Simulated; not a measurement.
**BH5OSi2 (SMILES B1O[SiH2][SiH2]1): density, localisation and related maps**

Input file:

```
crystal:
  periodic: [false, false, false]
  atoms:
    - {symbol: B, position_ang: [-0.764560, -0.100099, -1.413835]}
    - {symbol: O, position_ang: [-1.535118, -0.639830, -0.437013]}
    - {symbol: Si, position_ang: [1.049895, 0.215056, -0.470489]}
    - {symbol: Si, position_ang: [-0.525067, -0.726905, 0.979963]}
    - {symbol: H, position_ang: [-1.161822, 0.070597, 2.069387]}
    - {symbol: H, position_ang: [2.227723, -0.628983, -0.838153]}
    - {symbol: H, position_ang: [-1.210677, 0.081140, -2.523919]}
    - {symbol: H, position_ang: [1.495768, 1.611690, -0.178168]}
    - {symbol: H, position_ang: [-0.435291, -2.152046, 1.414967]}
basis:
  gaussian:
    orbitals: def2-TZVPD
total_charge: 0
hamiltonian:
  xc: pbe0
output:
  forces: true
  orbitals: {seedname: orbitals}
```

Run with:

```sh
dft run input.yaml --threads 2 --pin off --max-ram 4350MiB --events-out events.jsonl --progress --plain --runs-dir runs
```

Geometry: PBE0-D3(BJ)/def2-SVP.

Theory: isolated molecule in a Gaussian basis; Kohn-Sham density functional theory, functional PBE0.

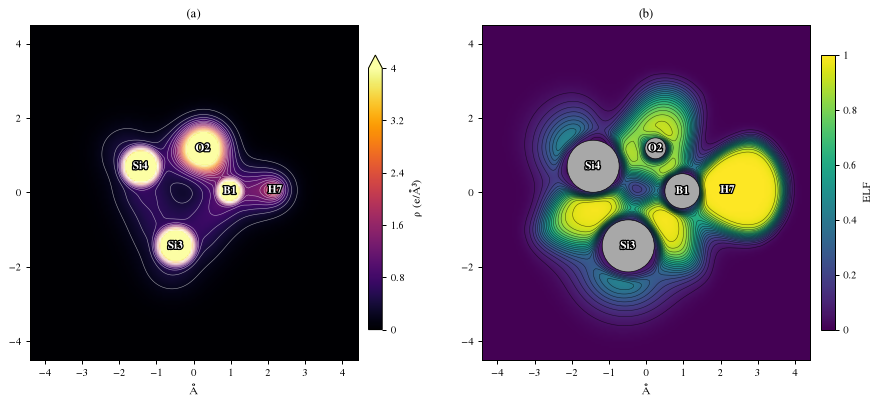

Figure 1. (a) total electron density; (b) electron localisation function on the plane of atoms O2, B1 and Si3. Grey discs cover the atomic cores in the ELF map.

Question: Describe what can be read from this map.

Answer:
- The plane passes through B, O, Si and H nuclei.
- B–O (1.36 Å): ρ at the midpoint is about 2.1 e/Å³; the ELF peaks at about 0.90 between the atoms; a short, strongly polar bond.
- Si–O (1.74 Å): ρ at the midpoint is about 0.99 e/Å³; the ELF peaks at about 0.90 between the atoms; a shared but strongly polarised pair.
- Si–B (2.07 Å): ρ at the midpoint is about 0.73 e/Å³; the ELF peaks at about 1 between the atoms, as expected for a shared electron pair.
- Si–Si (2.34 Å): the density is about 0.6 e/Å³ at the midpoint; the ELF peaks at about 0.95 between the atoms: a shared electron pair.
- B–H (1.21 Å): the density is about 1.3 e/Å³ at the midpoint; the ELF climbs to about 1 towards the hydrogen, as it does in any bond to H; an ordinary covalent bond to hydrogen.
- The ELF also peaks beside O2, away from the bonds: lone-pair regions.

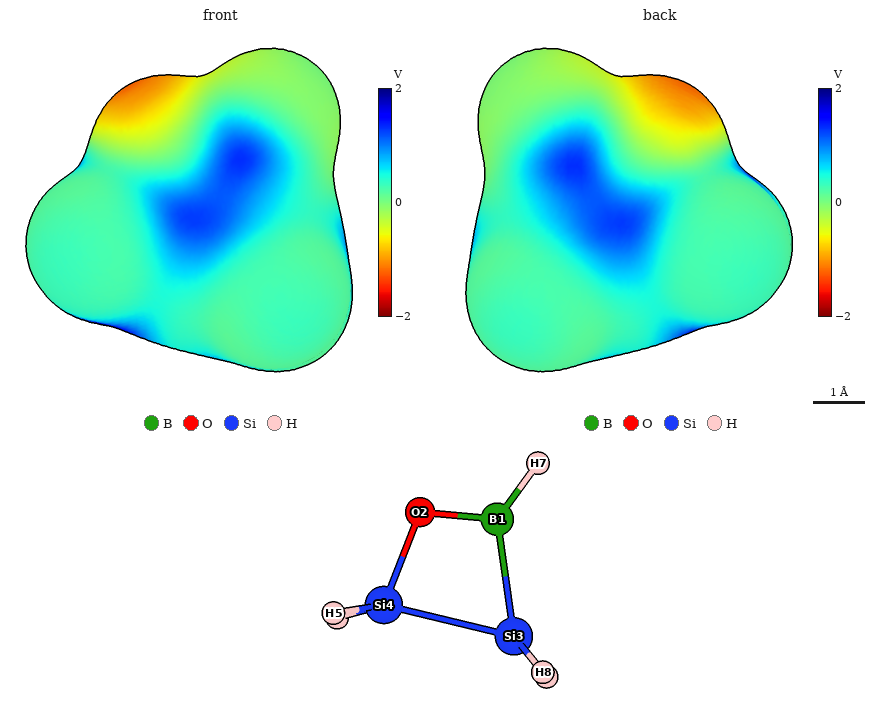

Figure 2. The molecular electrostatic potential painted on the density surface at 0.002 e/bohr³, seen from the front and from behind; red is negative and blue positive. The bare structure is drawn below in the same view.

Question: Describe the electrostatic potential map.

Answer: The most negative region (about −1.2 V, or −28 kcal/mol for a unit charge) lies over O2, the most positive (about +1.7 V, or +39 kcal/mol for a unit charge) over Si4. O2 is a likely acceptor of a hydrogen bond.

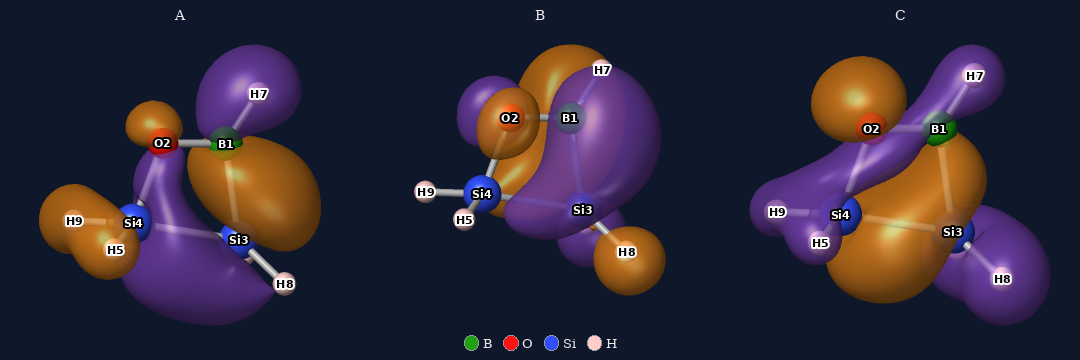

Figure 3. Three frontier orbitals at ±0.08 Å⁻³ᐟ² (orange and purple are the two phases), in no order.

Question: Which picture is the HOMO−1, the HOMO and the LUMO?

Answer: C is the HOMO−1 (−8.24 eV). By Hirshfeld shares it lies mainly on Si3 (about 30 %), O2 (about 25 %), Si4 (about 20 %), B1 (about 5 %), H6 (about 5 %) and H8 (about 5 %). A is the HOMO (−7.25 eV). By Hirshfeld shares it lies mainly on Si3 (about 35 %), B1 (about 25 %), Si4 (about 20 %) and H7 (about 10 %). B is the LUMO (−1.42 eV). By Hirshfeld shares it lies mainly on B1 (about 40 %), Si3 (about 20 %) and O2 (about 15 %).

Question: What is the HOMO–LUMO gap?

Answer: 5.83 eV between the orbital energies.

Time and hardware: the run behind this (9 atoms in its input) needed 7.2 s on 2 threads of Arm Neoverse V1. The host was shared, so the time is rough. The program was a development build.
